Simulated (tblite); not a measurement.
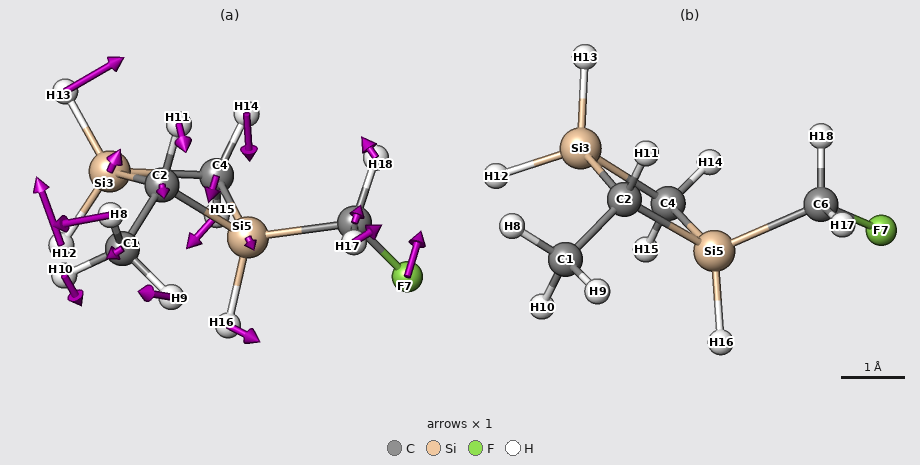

The structure of C$_{4}$H$_{11}$FSi$_{2}$ before (left) and after (right) a relaxation, at one scale. The purple arrows give the displacements, at their true length.

A ball-and-stick model, seen from a free direction.

Computed with tblite 0.8.0, GFN2-xTB geometry optimisation, gas phase. 

> What changed between the two?

The largest move after the best rigid fit is that of H12, 1.20 Å. By element the largest moves are H 1.20 Å, F 0.84 Å, C 0.47 Å, Si 0.44 Å. Some distances before and after: Si5–C6 1.837 → 1.918 Å, C2–Si3 1.857 → 1.930 Å, C4–Si5 1.854 → 1.916 Å, Si3–C4 1.877 → 1.921 Å. Among the angles between lasting bonds that change: H14–C4–H15 115.3° → 106.3°, C1–C2–Si5 108.2° → 115.7°, C2–Si5–H16 109.7° → 117.1°. Among other motions, torsion angles change about C1–C2 by about 50°, C4–Si5 by about 30°, C2–Si5 by about 30°. The energy falls by 0.879 eV in 148 geometry steps. Cost: 1.2 s on 1 thread of Arm Neoverse V1, with other jobs on the host.
